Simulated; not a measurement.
# Density-of-states calculation, with input and output: MoTe2

MoTe2 (disordered cell, 9 atoms in the cell), computed with DFT PBE+D3(BJ), scalar-relativistic, plane waves, PAW, no spin polarisation.

It belongs to a series of runs on one base structure; here: atoms packed at random at 1.16 times the crystal's volume, relaxed. Figures and captions count atoms from 1; the log counts them from 0 in places.

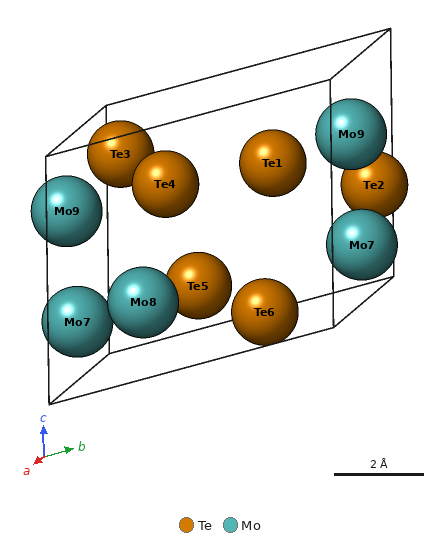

**Figure 1.** The structure (spheres-only view of the cell of the calculation, seen slightly off an axis; atoms are numbered from 1 in the order of the input). An atom can appear more than once, as a periodic image.

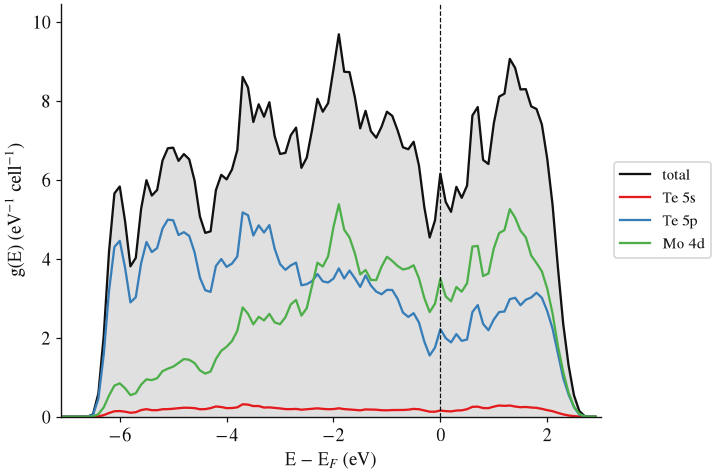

**Figure 2.** Density of states (projected on Löwdin-orthogonalised atomic shells), with energies from the Fermi level. There are states at the Fermi level: a metal at this level of theory.

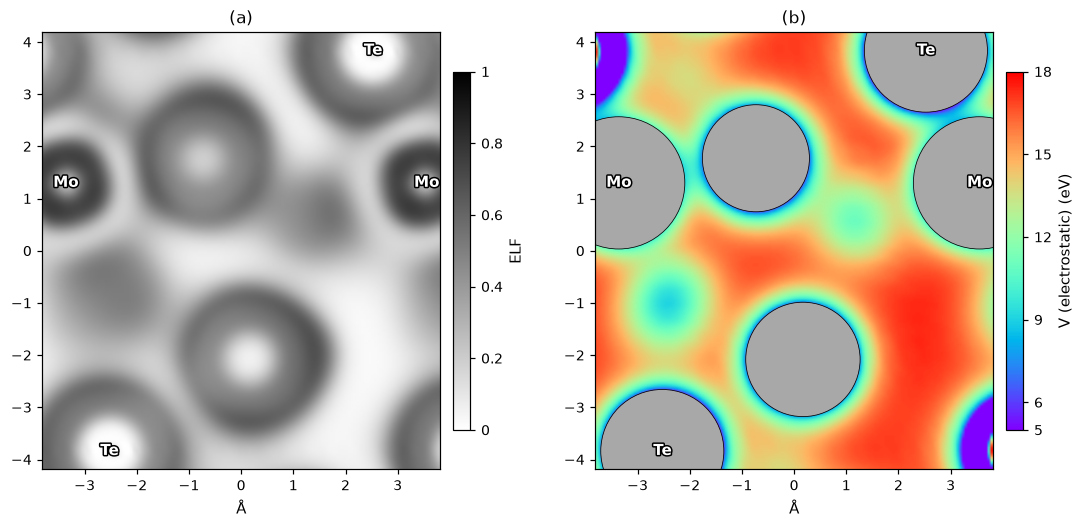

**Figure 3.** (a) ELF; (b) electrostatic potential (local pseudopotential plus Hartree) felt by an electron on the (101) plane of the calculation cell. Grey discs, where drawn, cover atomic cores. Te–Mo (2.74 Å): the ELF is about 0.40 at the midpoint. The strong features right at Mo lie inside the PAW spheres (semicore, d or f shells) and say nothing about bonding. Outside the cores the potential energy rises away from the atoms and is highest about 2.3 Å from the nearest atoms; outside the discs it spans about 12 eV, and its zero is arbitrary. In a PAW calculation such maps are meaningful between the atoms, not at the nuclei.

These pictures come from the run below.

The input:
```yaml
crystal:
  lattice:
    - [5.671405, -0.032866, 0.166377]
    - [-0.128225, 6.840425, 0.995075]
    - [0.153566, 0.937005, 5.729154]
  atoms:
    - { symbol: Te, position: [0.500180495, 0.6886196521, 0.6567280832] }
    - { symbol: Te, position: [0.0778027414, 0.9530050552, 0.4004106748] }
    - { symbol: Te, position: [0.3188062314, 0.1171879573, 0.8335781849] }
    - { symbol: Te, position: [0.8782963468, 0.3921482656, 0.742251135] }
    - { symbol: Te, position: [0.3584159321, 0.391437975, 0.2262563001] }
    - { symbol: Te, position: [0.8409563041, 0.7262615362, 0.1150791643] }
    - { symbol: Mo, position: [0.5686336468, 0.0112416964, 0.2419826352] }
    - { symbol: Mo, position: [0.836463956, 0.2992622597, 0.2854591818] }
    - { symbol: Mo, position: [0.7382774041, 0.0148837668, 0.7210554756] }
basis:
  ecutwfc: 420
kpoints:
  mp_grid: { grid: [6, 5, 6] }
hamiltonian:
  xc: pbe
  dispersion: d3bj
scf:
  occupations: { method: gaussian, width: 0.1 }
  n_extra_bands: 8
output:
  forces: true
  stress: true
  eigenvalues: true
  populations: true
  dos:
    method: { smearing: { sigma: 0.1, scheme: gaussian } }
    projected: true
    de: 0.02
  write_density: true
  write_potential: true
  elf: true
  volumetric_format: npy
```

Command:
```bash
dft run input.yaml --threads 2 --pin off --max-ram 5120MiB --backend cpu --events-out ev --progress --plain --runs-dir out
```

What the program printed:
```
scf.n_extra_bands = 8 over 69 filled bands (N_el = 138.0): the run solves 77 bands
Engine: dft, x86_64-unknown-linux-gnu
Pseudopotentials: kind: paw
Pseudopotential: Te, paw, valence charge 16, recommended cutoff 420 eV (normal), Te.paw
Pseudopotential: Mo, paw, valence charge 14, recommended cutoff 420 eV (normal), Mo.paw
Functional definition: PBE
  parameter kappa = 0.804
  parameter beta = 0.06672455060314922
  exchange = pbe_x(kappa = kappa, mu = beta*pi^2/3)
  correlation = pbe_c(beta = beta)
Crystal: 9 atoms, lattice volume = 216.750 Å³
Basis set: ecut = 420 eV, 4255 PW (Γ), exchange–correlation on 80×96×80 points (8 copies of the dense FFT grid, shifted against one another)
Bands: 77, of which v1, the nominal top of the filled ones, is band 69 counted from 1 (68 counted from 0)
Symmetry: 1 space group operations
Space group: P1 (ITA 1), of the structure as read, at distance tolerance 6.0e-5 Å
k-points: 92 of 180 (time reversal used)
Non-local potential: Te, projectors of the file, l = 0: 2, l = 1: 2, l = 2: 2, l = 3: 2
Non-local potential: Mo, projectors of the file, l = 0: 3, l = 1: 2, l = 2: 2, l = 3: 1
PAW form: soft (Blöchl's): semilocal exchange-correlation on the pseudo side does not see the compensation charge
PAW one-centre angular grid: Te, 590 points (default); XC on 64 Gauss nodes
PAW one-centre angular grid: Mo, 590 points (default); XC on 64 Gauss nodes
Initial density: superposition of atomic densities (neutral atoms: chi_scale 0, normalization atom), corrected by the library's trained network
Initial wavefunctions: pseudopotential atomic-orbital guess
Functional: x = pbe(κ = 0.804, μ = 0.2195149727645171), c = pbe(β = 0.06672455060314922)
SCF iter   1: F=—  HF=-56751.369719 eV  |F-HF|=—  |Δ(HF+E_count)|=         —  Δρ=6.10e-3  dr2=7.85e-2  ethr=1.77e-3  ⟨swp⟩=6.0  Hψ=25912  notcnv=0
preconditioner: auto → Kerker (q_TF=auto, 2.531 Å⁻¹)  [metal: Δε(μ)=0.001 eV  Ē_g=6.105 eV  σ=0.100 eV  W_gap=0.00  n_scr=62 (ndim 8)  ℏωp=18.5 eV  f_vac=0.008  D(μ)=6.20/eV (n_scr^D=44)]
SCF iter   2: F=—  HF=-56751.366260 eV  |F-HF|=—  |Δ(HF+E_count)|=   3.46e-3  Δρ=3.40e-3  dr2=2.61e-2  ethr=5.69e-5  ⟨swp⟩=2.0  Hψ=10704  notcnv=0
SCF iter   3: F=—  HF=-56751.364901 eV  |F-HF|=—  |Δ(HF+E_count)|=   1.36e-3  Δρ=4.84e-4  dr2=1.24e-3  ethr=1.89e-5  ⟨swp⟩=2.0  Hψ=8821  notcnv=0
SCF iter   4: F=—  HF=-56751.364823 eV  |F-HF|=—  |Δ(HF+E_count)|=   7.80e-5  Δρ=1.62e-4  dr2=1.41e-4  ethr=8.95e-7  ⟨swp⟩=2.0  Hψ=9426  notcnv=0
SCF iter   5: F=—  HF=-56751.364822 eV  |F-HF|=—  |Δ(HF+E_count)|=   6.93e-7  Δρ=6.42e-5  dr2=2.48e-5  ethr=1.02e-7  ⟨swp⟩=2.0  Hψ=8753  notcnv=0
SCF iter   6: F=—  HF=-56751.364707 eV  |F-HF|=—  |Δ(HF+E_count)|=   1.15e-4  Δρ=2.35e-5  dr2=3.68e-6  ethr=1.80e-8  ⟨swp⟩=2.0  Hψ=9226  notcnv=0
SCF iter   7: F=—  HF=-56751.364707 eV  |F-HF|=—  |Δ(HF+E_count)|=   3.54e-7  Δρ=8.64e-6  dr2=4.25e-7  ethr=2.67e-9  ⟨swp⟩=2.0  Hψ=9437  notcnv=0
SCF iter   8: F=-56751.364707 eV  HF=-56751.364707 eV  |F-HF|=8.38e-9  |Δ(HF+E_count)|=   6.95e-8  Δρ=3.14e-6  dr2=4.77e-8  ethr=7.25e-11  ⟨swp⟩=14.0  Hψ=52479  notcnv=0
SCF 1 converged in 8 iterations: F = -56751.364707 eV  dr2 = 4.77e-8
  greatest PAW one-centre occupation: 0.998 electrons in one spin orbital (limit 2), on the Mo atom at site 7 (counted from 0), in its partial waves of l = 0
SCF converged after 8 iterations
Free energy (F): -56751.364707 eV
Harris-Foulkes:  -56751.364707 eV  (|F-HF|=8.38e-9)
Internal energy: -56751.333233 eV  (E = F + TS)
E sigma→0 (E₀):  -56751.348970 eV
Entropy (-TS):   -0.031474 eV (-3.497 meV/atom)
Fermi energy:    13.579304 eV
--- Per-component energies (eV) ---
  E_band       = -1628.415697
  E_kinetic    = 2416.899581
  E_local      = -9959.823653  (includes V_loc(G=0)·N_el)
  E_nonlocal   = -1427.216587
  E_hartree    = 5686.640629
  E_xc         = -1298.798570
  E_vxc        = -1315.698166  (∫ρ·V_xc dr)
  E_paw        = -37581.220826  (= ΣΔE_a)
  E_vpaw       = -2715.853387  (= ΣTr[D̂ρ^β])
  E_aug_tail   = -0.000994  (compensation charges beyond the density's cutoff)
  E_ewald      = -14582.807726
  E_disp       = -5.005087  (pairwise vdW)
  E_smearing   = -0.031474  (= −TS)
  E_closure    = 0.000000  (closes the sum)
  Σ components = -56751.364707   (vs F -56751.364707, Δ=0.00e0)
--- Forces (eV/Å), atoms counted from 1 ---
  atom   1  Te     0.01325454    -0.00603254    -0.03579103
  atom   2  Te     0.01514567    -0.01873123     0.00564375
  atom   3  Te    -0.00799153     0.01745372     0.05967558
  atom   4  Te     0.01236841     0.01759194    -0.04280854
  atom   5  Te     0.00626077     0.00333273     0.00372610
  atom   6  Te     0.01009032     0.02687671     0.02975464
  atom   7  Mo    -0.04317666     0.01853528    -0.05289126
  atom   8  Mo     0.01545888    -0.00974947     0.01467436
  atom   9  Mo    -0.02141294    -0.04926491     0.01801849
  max |Σ_I F_I| component: 1.22e-5 eV/Å
--- Stress (GPa, compression-positive) ---
        0.008879      -0.008008      -0.037402
       -0.008008       0.205414      -0.041223
       -0.037401      -0.041223       0.156156
  P = ⅓ Tr σ = 0.1235 GPa (1.235 kbar)
--- Band table (eV; the first three rows and the last of 92) ---
  k-point 0: bands = ["-47.4697", "-47.3481", "-47.2825", "-24.1368", "-24.1027", "-24.0897", "-24.0409", "-24.0245", "-23.8835", "-23.8648", "-23.8497", "-23.8425", "-23.8028", "-23.7855", "-23.7779", "-23.7670", "-23.7554", "-23.7531", "-23.7248", "-23.6923", "-23.6824", "-23.6662", "-23.6540", "-23.5900", "-23.5714", "-23.5590", "-23.5344", "-23.5136", "-23.4799", "-23.4783", "-23.4456", "-23.4361", "-23.4298", "-21.9677", "-21.7242", "-21.6005", "-21.5348", "-21.4909", "-21.4708", "-21.3032", "-21.1921", "-21.1436", "-0.3278", "1.6037", "1.8937", "2.4037", "2.6053", "3.0832", "7.7688", "7.9322", "8.2567", "8.4666", "9.0701", "9.3911", "9.6389", "9.9665", "10.0446", "10.3608", "10.4669", "10.7963", "11.1157", "11.3663", "11.5587", "11.9164", "12.0874", "12.3930", "12.5289", "12.7504", "13.2743", "13.6536", "14.1715", "14.3688", "14.6250", "14.8113", "15.2072", "15.3087", "15.7395"]
  k-point 1: bands = ["-47.4692", "-47.3488", "-47.2823", "-24.1369", "-24.1027", "-24.0898", "-24.0409", "-24.0245", "-23.8834", "-23.8649", "-23.8497", "-23.8428", "-23.8028", "-23.7854", "-23.7778", "-23.7671", "-23.7554", "-23.7531", "-23.7248", "-23.6927", "-23.6825", "-23.6663", "-23.6540", "-23.5900", "-23.5713", "-23.5589", "-23.5344", "-23.5136", "-23.4799", "-23.4783", "-23.4456", "-23.4361", "-23.4298", "-21.9660", "-21.7217", "-21.5976", "-21.5388", "-21.4906", "-21.4626", "-21.3102", "-21.2004", "-21.1398", "-0.2194", "1.4842", "1.9186", "2.3562", "2.5782", "3.0475", "7.7087", "8.1186", "8.3480", "8.4964", "8.9700", "9.3735", "9.6741", "9.8268", "10.0902", "10.1642", "10.5260", "10.8385", "11.1823", "11.2780", "11.4842", "11.9311", "12.1291", "12.5037", "12.7095", "12.8179", "13.2170", "13.7929", "14.0957", "14.4101", "14.8042", "14.8774", "15.1829", "15.2380", "15.6140"]
  k-point 2: bands = ["-47.4681", "-47.3502", "-47.2820", "-24.1370", "-24.1028", "-24.0898", "-24.0408", "-24.0244", "-23.8831", "-23.8651", "-23.8498", "-23.8435", "-23.8029", "-23.7852", "-23.7775", "-23.7671", "-23.7554", "-23.7531", "-23.7247", "-23.6933", "-23.6826", "-23.6664", "-23.6540", "-23.5900", "-23.5713", "-23.5588", "-23.5345", "-23.5135", "-23.4800", "-23.4784", "-23.4456", "-23.4360", "-23.4298", "-21.9625", "-21.7166", "-21.5917", "-21.5467", "-21.4907", "-21.4399", "-21.3311", "-21.2138", "-21.1344", "0.0872", "1.1154", "1.9651", "2.2989", "2.5055", "3.0299", "7.6799", "8.1585", "8.4650", "8.7326", "8.8527", "9.1852", "9.4626", "9.8912", "10.0443", "10.2287", "10.6694", "10.9703", "11.0938", "11.2759", "11.6686", "11.8965", "12.1422", "12.4299", "12.8503", "12.9236", "13.2430", "13.8443", "14.1993", "14.4978", "14.7255", "14.9453", "15.0478", "15.2632", "15.5332"]
  k-point 91: bands = ["-47.4691", "-47.3488", "-47.2823", "-24.1371", "-24.1052", "-24.0894", "-24.0400", "-24.0248", "-23.8826", "-23.8652", "-23.8501", "-23.8436", "-23.8024", "-23.7853", "-23.7763", "-23.7669", "-23.7554", "-23.7534", "-23.7256", "-23.6931", "-23.6827", "-23.6656", "-23.6539", "-23.5893", "-23.5715", "-23.5583", "-23.5353", "-23.5138", "-23.4849", "-23.4769", "-23.4468", "-23.4372", "-23.4302", "-21.9648", "-21.7215", "-21.6016", "-21.5360", "-21.4853", "-21.4613", "-21.3101", "-21.2015", "-21.1377", "0.6632", "1.0346", "1.6706", "2.1268", "2.4957", "2.8944", "7.6226", "8.0540", "8.2491", "8.6148", "8.7229", "9.0074", "9.3299", "9.9452", "10.1520", "10.4637", "10.7145", "10.8812", "11.2750", "11.5276", "11.6404", "11.9929", "12.2149", "12.4394", "12.8125", "13.1430", "13.3935", "13.7064", "14.1557", "14.1983", "14.6464", "15.0050", "15.2070", "15.5603", "15.7332"]
--- Löwdin populations: 9 sites ---
  site symbol       q [e]
     0     Te     15.8515
     1     Te     15.7176
     2     Te     15.8738
     3     Te     15.9032
     4     Te     16.0258
     5     Te     15.8428
     6     Mo     14.0025
     7     Mo     14.0116
     8     Mo     14.1158
  spilling = 0.004751 (of n_electrons = 138.000000)
```

File populations.tsv:
```
# site	symbol	l	j	q
# orbitals = lowdin
# n_electrons = 138.000000
# spilling = 0.004751
0	Te	0_5S	-	1.858210
0	Te	1_5P	-	3.994768
0	Te	2_4D	-	9.998497
1	Te	0_5S	-	1.792962
1	Te	1_5P	-	3.926591
1	Te	2_4D	-	9.998030
2	Te	0_5S	-	1.840204
2	Te	1_5P	-	4.035411
2	Te	2_4D	-	9.998136
3	Te	0_5S	-	1.837315
3	Te	1_5P	-	4.067433
3	Te	2_4D	-	9.998425
4	Te	0_5S	-	1.848858
4	Te	1_5P	-	4.178367
4	Te	2_4D	-	9.998604
5	Te	0_5S	-	1.778098
5	Te	1_5P	-	4.066908
5	Te	2_4D	-	9.997774
6	Mo	0_4S	-	1.969303
6	Mo	0_5S	-	0.597441
6	Mo	1_4P	-	5.989483
6	Mo	2_4D	-	5.446244
7	Mo	0_4S	-	1.969990
7	Mo	0_5S	-	0.599012
7	Mo	1_4P	-	5.988264
7	Mo	2_4D	-	5.454300
8	Mo	0_4S	-	1.968454
8	Mo	0_5S	-	0.575988
8	Mo	1_4P	-	5.990995
8	Mo	2_4D	-	5.580336
```

Summary:

- outcome: converged
- electrons treated: 138
- free energy: −56751.3647 eV
- Fermi energy: 13.579 eV
- gap on the k-point mesh: none (metallic)
- pressure: 0.12 GPa
- largest force (length of the vector): 0.071 eV/Å
- hardware: 2 threads of AMD EPYC (Zen 3), 189 GiB of memory available, shared host
- wall time: 2.7 min (CPU time 5.3 min)
- peak memory: 1.2 GiB
